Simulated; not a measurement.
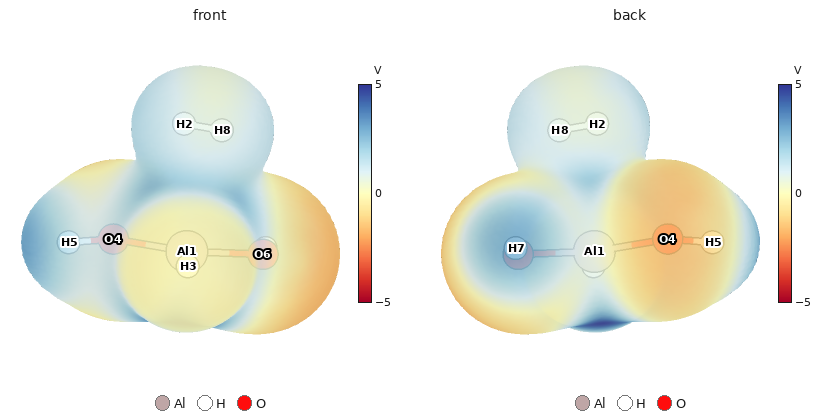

AlH₃O₂···H₂. The molecular electrostatic potential painted on the density surface at 0.004 e/bohr³, seen from the front and from behind; red is negative and blue positive.

Computed with RKS revPBE-D4/def2-SVPD.

Input

```
crystal:
  periodic: [false, false, false]
  atoms:
    - { symbol: Al, position_ang: [-0.184882, 0.485387, -0.350356] }
    - { symbol: H, position_ang: [-0.02111, 0.048148, 2.369104] }
    - { symbol: H, position_ang: [1.204782, -0.169371, -0.726822] }
    - { symbol: O, position_ang: [-1.729732, -0.256208, -0.645944] }
    - { symbol: H, position_ang: [-1.837234, -1.116229, -1.078188] }
    - { symbol: O, position_ang: [-0.192273, 2.105283, 0.344787] }
    - { symbol: H, position_ang: [-1.033069, 2.564561, 0.496965] }
    - { symbol: H, position_ang: [-0.038682, 0.69913, 2.055153] }
basis:
  gaussian: { orbitals: def2-SVPD }
hamiltonian:
  xc: revpbe
  dispersion: d4
relax:
  f_tol: 0.03
  max_steps: 50
output:
  orbitals: {}
```

Command:

```sh
dft run input.yaml --threads 2 --pin off --max-ram 3072MiB --backend cpu --events-out ev --progress --plain --runs-dir out
```

The fields are those of the run's last geometry, not of the input's.

Q: Which sites attract a positive test charge, and which a negative one?

A: A positive charge is drawn to the negative regions and a negative charge to the positive ones. The most negative region (about −1.7 V) lies over O6, the most positive (about +4.4 V) over Al1. O6 is a likely acceptor of a hydrogen bond.

Timing: the revPBE-D4/def2-SVPD relaxation behind this (8 atoms in its input) took 23 s of wall time on 2 threads of Arm Neoverse V1, with a peak memory of 0.13 GiB. The host was shared with other jobs. The program was a development build.
